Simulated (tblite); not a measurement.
Run report: C6H15AlBN, frequency calculation

The run: frequency calculation of C6H15AlBN. Method and program: GFN2-xTB harmonic vibrations, gas phase (tblite 0.8.0).

It belongs to a series of runs on one base structure; here: H on B replaced by cPent.

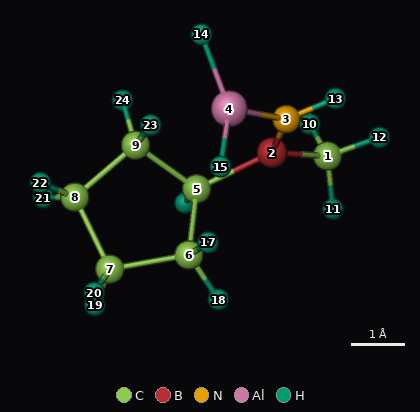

**Figure 1.** The input geometry (ball-and-stick view, seen at a tilt; atoms are numbered from 1 in the order of the input). Sticks mark near contacts. Bond lengths as drawn: Al–H 1.55 Å, Al–N 1.82 Å, B–C 1.59 to 1.60 Å, B–N 1.41 Å, C–C 1.53 to 1.54 Å, C–H 1.09 to 1.11 Å and H–N 1.02 Å.

Input:
```
{"job": {"kind": "ir", "xc": "GFN2-xTB", "basis": "xTB"}, "charge": 0, "multiplicity": 1}
C      1.578947    -2.597260    -0.234698
B      1.185394    -1.059403    -0.233897
N      2.145750    -0.031240    -0.130854
Al     1.887423     1.765714    -0.147536
C     -0.349668    -0.614848    -0.334019
C     -0.881983    -0.036673     0.984796
C     -2.172055     0.695124     0.599306
C     -1.991658     1.086863    -0.879091
C     -0.607157     0.566900    -1.266321
H      1.387273    -3.034223    -1.214325
H      0.972506    -3.161266     0.471748
H      2.624426    -2.784456     0.003423
H      3.096895    -0.379549    -0.042761
H      2.374685     2.572873    -1.375221
H      1.492980     2.555972     1.121230
H     -1.003200    -1.440585    -0.636359
H     -0.143113     0.684139     1.358911
H     -1.045136    -0.796658     1.747004
H     -3.029579     0.031017     0.713112
H     -2.341035     1.565507     1.232144
H     -2.750392     0.604939    -1.497608
H     -2.076069     2.162085    -1.031455
H      0.153910     1.350850    -1.044410
H     -0.520877     0.313944    -2.322100
```

The first line tells a small driver script what to run in tblite; the rest is the geometry in Å.

Command:
```bash
OMP_NUM_THREADS=1 python <driver script> task.json out
```

Output:
```
mode    cm-1     km/mol
  1      48.6      0.02
  2      80.8      0.13
  3      82.7      0.91
  4     106.3      0.24
  5     115.5      0.38
  6     162.8      3.03
  7     167.0      3.97
  8     219.1      0.64
  9     246.8      2.17
 10     288.1      3.43
 11     441.8     34.58
 12     448.7      5.93
 13     464.6     49.41
 14     511.0      0.73
 15     557.4    352.13
 16     620.6      0.04
 17     662.3     65.85
 18     667.7    112.56
 19     783.8     11.88
 20     806.1    369.59
 21     833.4     21.07
 22     835.4      2.83
 23     854.9     92.69
 24     885.8     11.77
 25     948.1      6.37
 26     964.2      3.42
 27     985.6      4.03
 28     995.4     16.66
 29    1005.5      2.20
 30    1036.6     30.78
 31    1100.0      1.68
 32    1114.6      1.50
 33    1137.9     14.74
 34    1176.9      0.93
 35    1187.8     63.76
 36    1204.0     68.36
 37    1212.3      0.98
 38    1256.2      0.68
 39    1258.5     30.07
 40    1296.7     41.04
 41    1307.8      3.22
 42    1310.5    115.75
 43    1312.1     38.44
 44    1334.2    215.33
 45    1393.3     17.67
 46    1433.6      1.25
 47    1467.9      0.83
 48    1485.3      0.20
 49    1496.4      1.04
 50    1503.1      0.21
 51    1507.3      0.74
 52    1770.0    495.28
 53    1782.4    144.95
 54    2692.0    314.73
 55    2894.0     56.14
 56    2929.9     66.86
 57    2974.3      1.01
 58    2991.3     54.79
 59    2997.6     34.74
 60    3002.5     35.82
 61    3006.2     37.06
 62    3009.2     90.24
 63    3011.6     46.11
 64    3019.6     60.24
 65    3027.0     23.58
 66    3333.3      0.77
```

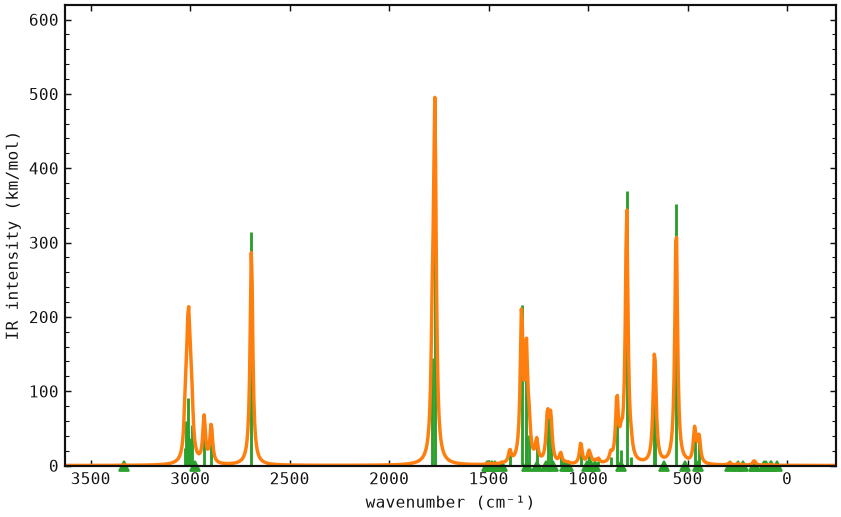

**Figure 2.** Harmonic infrared spectrum, unscaled: sticks (degenerate modes added up, dark ones marked on the axis) with a Lorentzian envelope of 16 cm⁻¹ full width, scaled to the tallest stick. 66 modes from 49 to 3333 cm⁻¹, none imaginary. The strongest line is at 1770 cm⁻¹ (495 km/mol).

Key numbers:

```csv
quantity,value
outcome,converged
total energy,−701.8814 eV
zero-point energy,124.0350 kcal/mol
hardware,"1 CPU thread, shared host"
wall time,1.1 s
peak memory,0.24 GiB
```

Hardware: one thread of Arm Neoverse V2. The machine was shared with other jobs.
